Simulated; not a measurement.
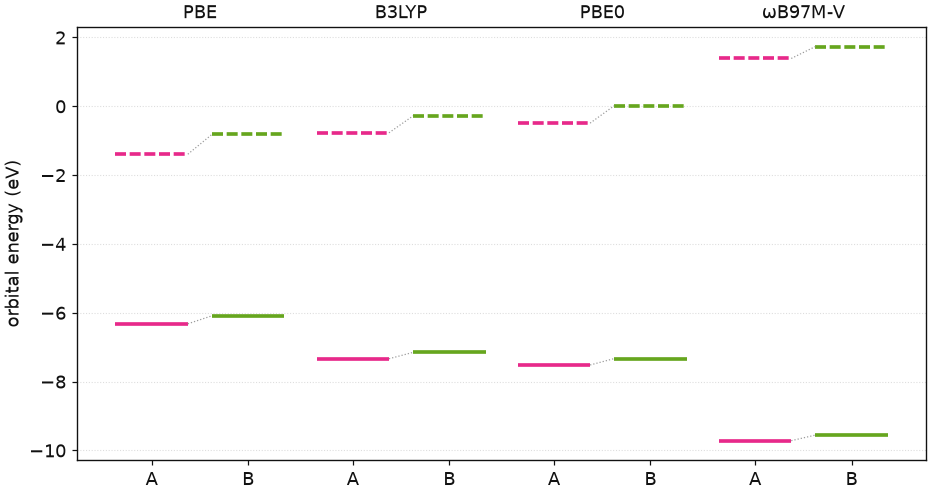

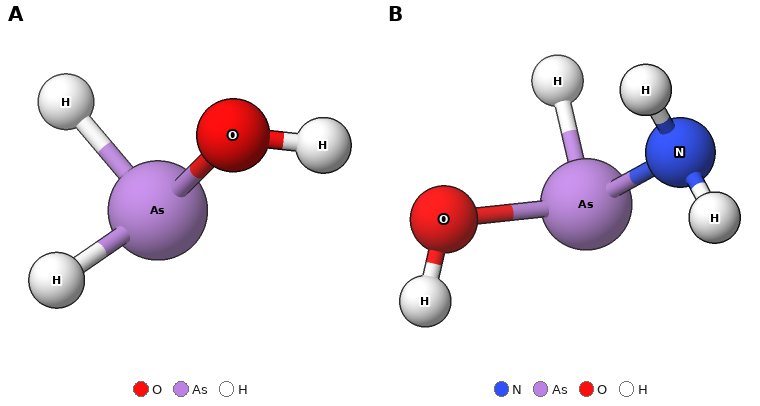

One change: A, AsH₃O (SMILES O[AsH2]), becomes B, AsNH₄O (SMILES N[AsH]O). H on As is replaced by NH₂. HOMO (solid) and LUMO (dashed) computed in def2-TZVPP at PBE0-D4/def2-TZVP geometries, both minima by their frequencies, gas phase. Empty levels above zero depend strongly on the basis.

Question: What does the change do to HOMO and LUMO?

Answer: PBE: the HOMO rises by 0.23 eV, the LUMO rises by 0.58 eV, and the separation goes from 4.93 to 5.27 eV. B3LYP: the HOMO rises by 0.19 eV, the LUMO rises by 0.49 eV, and the separation goes from 6.57 to 6.87 eV. PBE0: the HOMO rises by 0.19 eV, the LUMO rises by 0.51 eV, and the separation goes from 7.03 to 7.35 eV. ωB97M-V: the HOMO rises by 0.16 eV, the LUMO rises by 0.35 eV, and the separation goes from 11.11 to 11.29 eV.

Question: Do the functionals agree on the effect?

Answer: They agree on the direction for both levels; the HOMO shift lies between 0.16 and 0.23 eV and the LUMO shift between 0.35 and 0.58 eV, while the separations themselves differ by up to 6.2 eV between functionals.
